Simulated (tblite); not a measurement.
## Geometry relaxation of Si5H12O

The run: geometry relaxation of Si5H12O, SMILES [SiH3]O[Si]([SiH3])([SiH3])[SiH3]. Method and program: GFN2-xTB geometry optimisation, gas phase (tblite 0.8.0).

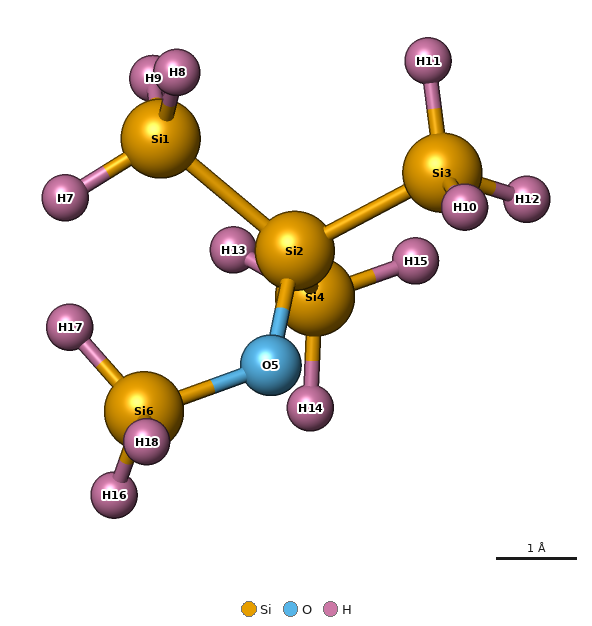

Fig. 1: The structure as given in the input (ball-and-stick view, seen at a tilt; atoms are numbered from 1 in the order of the input).

### The input
```
{"job": {"kind": "relax", "xc": "GFN2-xTB", "basis": "xTB"}, "charge": 0, "multiplicity": 1}
Si    -0.043382     0.050671     2.088886
Si     0.187501     0.589956    -0.054794
Si     0.357659     2.800833    -0.237459
Si    -1.588554    -0.080731    -1.199767
O      1.648894    -0.170965    -0.717340
Si     2.409286    -1.639790    -0.075105
H      0.493447    -1.265662     2.293824
H      0.664979     0.957961     2.891108
H     -1.410100     0.067184     2.418235
H      1.744280     3.147615    -0.387385
H     -0.143141     3.420257     0.946532
H     -0.368752     3.250569    -1.350376
H     -2.445270    -0.790213    -0.330906
H     -1.189026    -0.920591    -2.266073
H     -2.261593     1.056902    -1.735876
H      2.066955    -2.729253    -0.865975
H      1.928074    -1.862004     1.251745
H      3.826682    -1.455119    -0.028722
```

The first line tells a small driver script what to run in tblite; the rest is the geometry in Å.

Run as:
```bash
OMP_NUM_THREADS=1 python <driver script> task.json out
```

### The program's output
```
step      E/eV     max force
  0    -512.96443    3.310
  1    -513.45609    1.826
  2    -513.72206    1.740
  3    -513.78305    0.945
  4    -513.93500    0.657
  5    -514.00133    0.758
  6    -514.08894    0.770
  7    -514.16097    0.571
  8    -514.22362    0.653
  9    -514.26672    0.478
 10    -514.30045    0.498
 11    -514.32833    0.403
 12    -514.34549    0.289
 13    -514.35757    0.305
 14    -514.36845    0.242
 15    -514.37898    0.287
 16    -514.38802    0.243
 17    -514.39500    0.178
 18    -514.40109    0.171
 19    -514.40623    0.197
 20    -514.41071    0.223
 21    -514.41669    0.200
 22    -514.42585    0.233
 23    -514.43766    0.264
 24    -514.44937    0.187
 25    -514.45762    0.220
 26    -514.46454    0.250
 27    -514.47567    0.253
 28    -514.49055    0.232
 29    -514.49930    0.245
 30    -514.50267    0.112
 31    -514.50593    0.175
 32    -514.50773    0.111
 33    -514.51014    0.088
 34    -514.51093    0.083
 35    -514.51257    0.090
 36    -514.51406    0.090
 37    -514.51644    0.098
 38    -514.51823    0.132
 39    -514.51950    0.127
 40    -514.52041    0.092
 41    -514.52119    0.064
 42    -514.52166    0.044
 43    -514.52195    0.039
 44    -514.52229    0.042
 45    -514.52278    0.057
 46    -514.52333    0.073
 47    -514.52370    0.053
 48    -514.52388    0.031
 49    -514.52398    0.031
 50    -514.52414    0.033
 51    -514.52440    0.044
 52    -514.52475    0.049
 53    -514.52504    0.035
 54    -514.52519    0.022
 55    -514.52528    0.021
 56    -514.52541    0.029
 57    -514.52564    0.046
 58    -514.52601    0.056
 59    -514.52645    0.049
 60    -514.52677    0.032
 61    -514.52694    0.027
 62    -514.52705    0.027
 63    -514.52716    0.024
 64    -514.52732    0.030
 65    -514.52753    0.045
 66    -514.52776    0.052
 67    -514.52797    0.042
 68    -514.52812    0.031
 69    -514.52822    0.026
 70    -514.52831    0.028
 71    -514.52841    0.030
 72    -514.52854    0.032
 73    -514.52869    0.033
 74    -514.52880    0.020
 75    -514.52885    0.013
 76    -514.52888    0.013
 77    -514.52890    0.013
 78    -514.52892    0.014
 79    -514.52894    0.015
 80    -514.52897    0.016
 81    -514.52900    0.021
 82    -514.52903    0.015
 83    -514.52905    0.011
 84    -514.52906    0.010
 85    -514.52907    0.019
 86    -514.52910    0.026
 87    -514.52913    0.025
 88    -514.52915    0.014
 89    -514.52917    0.008
 90    -514.52918    0.009
 91    -514.52919    0.012
 92    -514.52920    0.011
 93    -514.52921    0.010
 94    -514.52923    0.009
 95    -514.52924    0.015
 96    -514.52927    0.022
 97    -514.52931    0.026
 98    -514.52936    0.025
 99    -514.52940    0.018
100    -514.52945    0.022
101    -514.52951    0.031
102    -514.52958    0.034
103    -514.52968    0.033
104    -514.52979    0.031
105    -514.52990    0.029
106    -514.53002    0.041
107    -514.53017    0.049
108    -514.53036    0.040
109    -514.53052    0.038
110    -514.53063    0.035
111    -514.53068    0.057
112    -514.53079    0.036
113    -514.53088    0.015
114    -514.53101    0.025
115    -514.53113    0.035
116    -514.53130    0.043
117    -514.53153    0.036
118    -514.53185    0.030
119    -514.53201    0.027
120    -514.53207    0.040
121    -514.53219    0.034
122    -514.53228    0.028
123    -514.53245    0.022
124    -514.53257    0.028
125    -514.53268    0.022
126    -514.53274    0.018
127    -514.53279    0.015
128    -514.53284    0.014
129    -514.53290    0.022
130    -514.53298    0.023
131    -514.53308    0.024
132    -514.53329    0.037
133    -514.53340    0.030
134    -514.53363    0.029
135    -514.53386    0.030
136    -514.53401    0.040
137    -514.53425    0.045
138    -514.53442    0.033
139    -514.53473    0.040
140    -514.53495    0.038
141    -514.53525    0.046
142    -514.53571    0.056
143    -514.53595    0.052
144    -514.53624    0.052
145    -514.53667    0.054
146    -514.53698    0.052
147    -514.53719    0.039
148    -514.53771    0.047
149    -514.53799    0.044
150    -514.53860    0.044
151    -514.53890    0.039
152    -514.53912    0.047
153    -514.53932    0.043
154    -514.53952    0.033
155    -514.53980    0.035
156    -514.53991    0.030
157    -514.54009    0.023
158    -514.54019    0.022
159    -514.54028    0.019
160    -514.54037    0.026
161    -514.54048    0.032
162    -514.54062    0.027
163    -514.54074    0.026
164    -514.54085    0.019
165    -514.54095    0.025
166    -514.54108    0.029
167    -514.54125    0.030
168    -514.54145    0.026
169    -514.54160    0.027
170    -514.54171    0.032
171    -514.54179    0.024
172    -514.54191    0.023
173    -514.54202    0.027
174    -514.54225    0.043
175    -514.54251    0.049
176    -514.54281    0.044
177    -514.54308    0.040
178    -514.54332    0.028
179    -514.54353    0.025
180    -514.54368    0.033
181    -514.54362    0.057
182    -514.54395    0.033
183    -514.54411    0.028
184    -514.54442    0.023
185    -514.54461    0.033
186    -514.54477    0.035
187    -514.54488    0.023
188    -514.54493    0.016
189    -514.54498    0.015
190    -514.54507    0.025
191    -514.54516    0.032
192    -514.54522    0.030
193    -514.54530    0.025
194    -514.54539    0.021
195    -514.54549    0.019
196    -514.54560    0.023
197    -514.54573    0.024
198    -514.54587    0.025
199    -514.54598    0.027
200    -514.54608    0.042
201    -514.54608    0.042
202    -514.54802    0.029
203    -514.54844    0.046
204    -514.54902    0.039
205    -514.54891    0.109
206    -514.54925    0.058
207    -514.54866    0.122
208    -514.54976    0.029
209    -514.54986    0.035
210    -514.55007    0.016
211    -514.54986    0.062
212    -514.55023    0.009
213    -514.55028    0.009
214    -514.55035    0.021
215    -514.55031    0.029
216    -514.55038    0.008
217    -514.55039    0.006
```

### Trajectory as extended XYZ (Å, eV, eV/Å), 6 of the 26 frames kept, from step=0 to step=217
```
18
Properties=species:S:1:pos:R:3:forces:R:3 step=0 energy=-512.96443
Si   -0.0434    0.0507    2.0889    0.3510  -0.7270   0.1050
Si    0.1875    0.5900   -0.0548    2.5650  -1.1460  -1.1130
Si    0.3577    2.8008   -0.2375    1.1510   0.2800   0.2100
Si   -1.5886   -0.0807   -1.1998   -0.0600  -0.1820  -0.6100
O     1.6489   -0.1710   -0.7173   -0.4720  -1.5940   2.0090
Si    2.4093   -1.6398   -0.0751   -0.7190   3.1640  -0.6580
H     0.4934   -1.2657    2.2938   -0.1730  -0.4230   0.5740
H     0.6650    0.9580    2.8911    0.6320   0.8350   1.0380
H    -1.4101    0.0672    2.4182   -1.2600  -0.0220   0.4960
H     1.7443    3.1476   -0.3874    0.4670   0.4520  -0.0780
H    -0.1431    3.4203    0.9465   -0.3120   0.4710   0.6090
H    -0.3688    3.2506   -1.3504   -0.7160   0.6610  -1.0640
H    -2.4453   -0.7902   -0.3309   -0.9420  -0.6150   0.5860
H    -1.1890   -0.9206   -2.2661    0.0250  -0.7020  -0.9110
H    -2.2616    1.0569   -1.7359   -0.5550   0.5700  -0.3340
H     2.0670   -2.7293   -0.8660   -0.5500  -1.2020  -1.1710
H     1.9281   -1.8620    1.2517    0.0260  -0.1750   0.4290
H     3.8267   -1.4551   -0.0287    0.5400   0.3540  -0.1170
18
Properties=species:S:1:pos:R:3:forces:R:3 step=45 energy=-514.52278
Si   -0.3224    0.1204    2.4928    0.0030   0.0060  -0.0570
Si    0.0238    0.5270    0.2165   -0.0220   0.0330   0.0050
Si    0.6361    2.7320   -0.2789    0.0130   0.0090   0.0100
Si   -1.6010   -0.2827   -1.2588    0.0160  -0.0020   0.0210
O     1.3813   -0.3480   -0.1417    0.0050   0.0270   0.0060
Si    2.4813   -1.5067   -0.3356    0.0160  -0.0080   0.0090
H    -0.0220   -1.2462    2.9280    0.0070  -0.0460   0.0100
H     0.4776    0.9915    3.3604    0.0260   0.0210   0.0240
H    -1.7192    0.3640    2.8658   -0.0390   0.0100  -0.0130
H     2.0703    2.9939   -0.4487   -0.0230  -0.0050   0.0060
H     0.1796    3.6458    0.7792    0.0180  -0.0240  -0.0080
H    -0.0044    3.2240   -1.5076    0.0190  -0.0160   0.0050
H    -2.6465   -1.0926   -0.6223   -0.0010  -0.0140   0.0240
H    -1.0751   -1.1053   -2.3524    0.0000  -0.0160  -0.0160
H    -2.3051    0.8371   -1.8965   -0.0110   0.0080  -0.0060
H     2.0075   -2.3742   -1.4122   -0.0040  -0.0040  -0.0140
H     2.5950   -2.2389    0.9256   -0.0200   0.0070   0.0080
H     3.7212   -0.8134   -0.6730   -0.0020   0.0140  -0.0140
18
Properties=species:S:1:pos:R:3:forces:R:3 step=90 energy=-514.52918
Si   -0.3520    0.1175    2.4621   -0.0010  -0.0030   0.0030
Si    0.0323    0.5638    0.2020    0.0010  -0.0010  -0.0040
Si    0.6789    2.7581   -0.2763    0.0040   0.0000  -0.0020
Si   -1.5992   -0.3236   -1.2190    0.0020   0.0000  -0.0020
O     1.4099   -0.2793   -0.1586    0.0030  -0.0030   0.0010
Si    2.4726   -1.4722   -0.3559    0.0000   0.0030  -0.0080
H    -0.1077   -1.2733    2.8629   -0.0020  -0.0030   0.0030
H     0.4474    0.9348    3.3837    0.0050   0.0000   0.0010
H    -1.7551    0.3949    2.7932   -0.0040   0.0040   0.0010
H     2.1237    2.9798   -0.3981   -0.0040   0.0020   0.0030
H     0.2162    3.6743    0.7749   -0.0040   0.0030  -0.0020
H     0.0964    3.2643   -1.5266   -0.0010  -0.0020   0.0000
H    -2.5762   -1.1582   -0.5066    0.0000  -0.0030   0.0000
H    -1.0890   -1.1591   -2.3117   -0.0010   0.0010  -0.0010
H    -2.3796    0.7437   -1.8585    0.0000   0.0030   0.0010
H     1.9704   -2.3344   -1.4254    0.0010   0.0040   0.0010
H     2.5674   -2.1993    0.9095    0.0000   0.0000   0.0060
H     3.7215   -0.8043   -0.7110    0.0000  -0.0060  -0.0020
18
Properties=species:S:1:pos:R:3:forces:R:3 step=135 energy=-514.53386
Si   -0.4243    0.1880    2.5453   -0.0060  -0.0020  -0.0130
Si    0.0606    0.5431    0.2869    0.0030  -0.0080   0.0000
Si    0.6872    2.7216   -0.2811    0.0290  -0.0030   0.0100
Si   -1.5225   -0.3820   -1.1668    0.0180  -0.0010  -0.0010
O     1.4500   -0.3252    0.0458   -0.0120   0.0000  -0.0150
Si    2.4755   -1.4550   -0.4699   -0.0220   0.0150  -0.0030
H    -0.6293   -1.2201    2.9105    0.0030   0.0020   0.0030
H     0.5682    0.6951    3.5013    0.0050  -0.0020  -0.0150
H    -1.6816    0.8759    2.8683    0.0070  -0.0010   0.0010
H     2.1033    3.0564   -0.0889   -0.0120  -0.0010   0.0200
H    -0.0763    3.6785    0.5312    0.0080   0.0010  -0.0110
H     0.4047    3.0656   -1.6811   -0.0140   0.0020  -0.0120
H    -2.3641   -1.4109   -0.5424   -0.0060  -0.0070   0.0070
H    -0.9631   -1.0161   -2.3669   -0.0070   0.0120  -0.0010
H    -2.4453    0.6549   -1.6463    0.0010  -0.0050   0.0020
H     1.8083   -2.2219   -1.5236    0.0160   0.0050   0.0190
H     2.7829   -2.2829    0.6936    0.0030  -0.0140   0.0040
H     3.6436   -0.7373   -0.9753   -0.0140   0.0070   0.0040
18
Properties=species:S:1:pos:R:3:forces:R:3 step=180 energy=-514.54368
Si   -0.3550    0.2116    2.5124   -0.0040  -0.0130   0.0030
Si    0.0428    0.5411    0.2329   -0.0200  -0.0130  -0.0010
Si    0.6579    2.7286   -0.2938   -0.0010   0.0230  -0.0040
Si   -1.5745   -0.3982   -1.1684   -0.0080  -0.0050  -0.0030
O     1.4246   -0.3138   -0.0806    0.0250  -0.0120   0.0040
Si    2.4786   -1.4758   -0.4432    0.0000   0.0110   0.0180
H    -0.9639   -1.0815    2.8548    0.0170  -0.0080  -0.0080
H     0.8317    0.3237    3.3698   -0.0110  -0.0030   0.0030
H    -1.3030    1.2273    2.9877    0.0080   0.0060  -0.0020
H     1.8302    3.2244    0.4376    0.0080   0.0120  -0.0110
H    -0.4487    3.6276    0.0609    0.0050  -0.0060  -0.0020
H     0.9384    2.9842   -1.7126    0.0120  -0.0050   0.0010
H    -2.0976   -1.6832   -0.6808   -0.0060   0.0170  -0.0150
H    -1.1321   -0.6579   -2.5451   -0.0060   0.0070   0.0180
H    -2.7296    0.5038   -1.2758    0.0200  -0.0250   0.0080
H     1.8507   -2.3467   -1.4355   -0.0070  -0.0100  -0.0080
H     2.7731   -2.1965    0.7947   -0.0200   0.0090   0.0010
H     3.6544   -0.7911   -0.9744   -0.0130   0.0160  -0.0020
18
Properties=species:S:1:pos:R:3:forces:R:3 step=217 energy=-514.55039
Si   -0.3115    0.2409    2.4677   -0.0010  -0.0030   0.0030
Si    0.0680    0.5926    0.1891    0.0010   0.0000   0.0000
Si    0.8069    2.7348   -0.3741   -0.0010   0.0000   0.0000
Si   -1.6148   -0.2695   -1.1839    0.0020   0.0000   0.0010
O     1.4092   -0.3144   -0.1635   -0.0010   0.0010   0.0000
Si    2.3353   -1.6236   -0.3048   -0.0010  -0.0010  -0.0010
H    -0.6151   -1.1515    2.8266    0.0010   0.0050  -0.0010
H     0.7978    0.6329    3.3471   -0.0030  -0.0010  -0.0010
H    -1.4701    1.0335    2.8976    0.0020  -0.0020  -0.0010
H     1.9692    3.2096    0.3875    0.0000   0.0000   0.0010
H    -0.2696    3.6983   -0.1102    0.0000   0.0000   0.0000
H     1.1703    2.9128   -1.7859    0.0000   0.0000   0.0000
H    -1.9216   -1.6880   -0.9547    0.0000  -0.0010   0.0010
H    -1.3523   -0.1598   -2.6247    0.0010   0.0000  -0.0020
H    -2.8648    0.4611   -0.9425   -0.0020   0.0010   0.0000
H     1.6721   -2.5382   -1.2338    0.0000   0.0000   0.0000
H     2.4642   -2.2223    1.0235    0.0000   0.0000   0.0000
H     3.6050   -1.1216   -0.8202    0.0010   0.0000   0.0000
```

### Key numbers

| quantity | value |
| --- | --- |
| outcome | converged |
| total energy | −514.5504 eV |
| hardware | 1 CPU thread, shared host |
| wall time | 4.2 s |
| peak memory | 0.18 GiB |

Hardware used: one thread of Arm Neoverse V2. The machine was shared with other jobs.
